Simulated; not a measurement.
# Neighbours in YSb, shell by shell

YSb (space group P6₃/mmc, No. 194), a = 5.215 Å and c = 6.043 Å. This is the relaxed structure, by PBEsol.

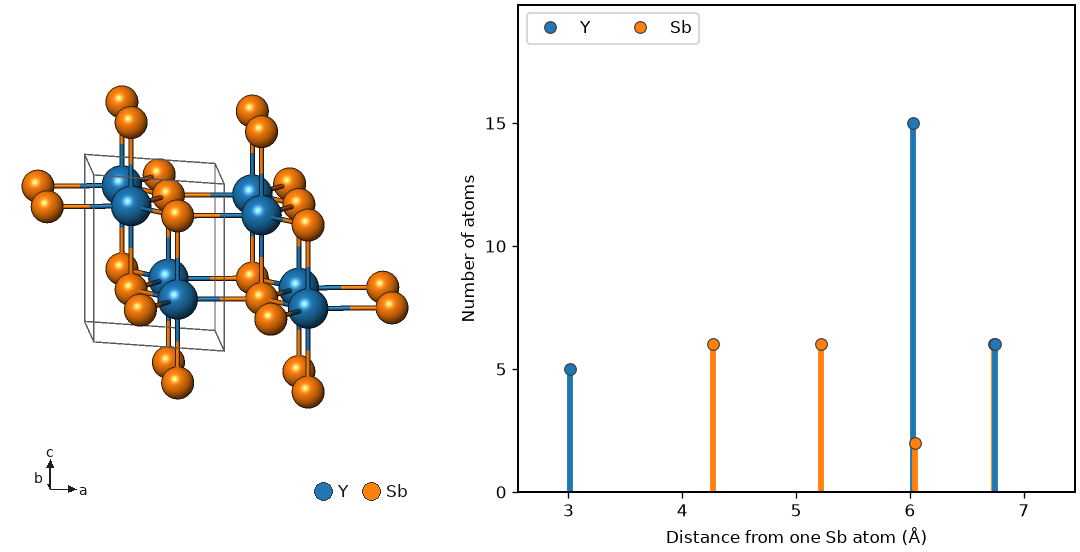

Counting outward from one Sb, the atoms come in shells: 5 Y at 3.02 Å, 6 Sb at 4.27 Å, 6 Sb at 5.22 Å and 15 Y at 6.03 Å. These are the distances at which a pair distribution function of the crystal peaks. The nearest other Sb atoms lie 4.27 Å away, 1.41 times as far as the first shell.

```
distance (Å)  element  atoms
       3.015        Y      5
       4.266       Sb      6
       5.215       Sb      6
       6.026        Y     15
       6.043       Sb      2
       6.738       Sb      6
       6.752        Y      6
```

This arrangement was built for the calculation; it isn't taken from a measured crystal.

The run (cell relaxation, PBEsol, YSb, 4 atoms, k-mesh 9×9×6, cutoff 420 eV) took 12 s on 4 threads of Intel Xeon 6975P-C (Granite Rapids), shared host.
